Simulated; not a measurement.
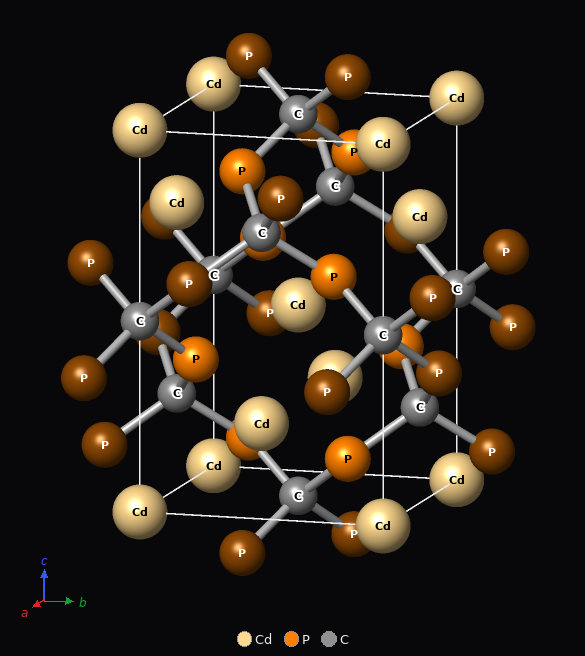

We look at a ball-and-stick model of the crystal slightly off an axis. Lines trace the edges of the conventional unit cell. Bonds that leave the box are completed with the atoms at their other ends, in fainter colours.

CdP2C, chalcopyrite, space group I-42d (No. 122), a = 5.496 Å, b = 5.496 Å, c = 8.409 Å, α = 90.00°, β = 90.00°, γ = 90.00°. The initial geometry was a structure type filled with these elements by a generator (whether the compound takes this form wasn't checked). Earlier steps of the study may have refined or changed the cell and positions. It went into a calculation with the program.

This one geometry was computed with an electronic-structure code (DFT, plane waves, PAW) at four levels of theory: r2SCAN, HSE06, PBE with spin-orbit coupling and PBE. It was relaxed beforehand with r2SCAN.

Which level gives the highest pressure at this volume, and what does that say about its equilibrium volume?

Highest: PBE with spin-orbit coupling (1.4 GPa) and PBE (1.5 GPa), which points to the largest equilibrium volume. Lowest, with the smallest volume: HSE06 (-1.3 GPa). Levels within 0.5 GPa of each other can't be told apart.

How does the band gap change with the level of theory?

PBE with spin-orbit coupling: a gap of 0.09 eV, indirect; PBE: a gap of 0.10 eV, indirect; r2SCAN: a gap of 0.31 eV, indirect; HSE06: a gap of 0.67 eV, indirect.

Collect the results in a table.

| level | cutoff (eV) | k-mesh of the run's cell | gap (eV) | pressure (GPa) |
| --- | --- | --- | --- | --- |
| r2SCAN | 500 | 6×6×6 | 0.31 | 0.0 |
| HSE06 | 420 | 4×4×4 | 0.67 | -1.3 |
| PBE with spin-orbit coupling | 420 | 6×6×6 | 0.09 | 1.4 |
| PBE | 420 | 6×6×6 | 0.10 | 1.5 |

Gaps are taken on the k-mesh, the band path or extra points of each run.

Timing: 4 timed runs behind this (inputs of 8 atoms) took 13 s to 1.7 min of wall time each, on 2 threads of AMD EPYC 7R13 (Zen 3), plus one NVIDIA H100 GPU for 2 of the runs. For example: PBE band structure, 13 s on 2 threads; r2SCAN single point, 14 s on 2 threads; HSE06 single point, 1.7 min on one NVIDIA H100 GPU, with 2 threads. Each time covers all that its run computed. The hosts were shared with other jobs. The program was a development build.
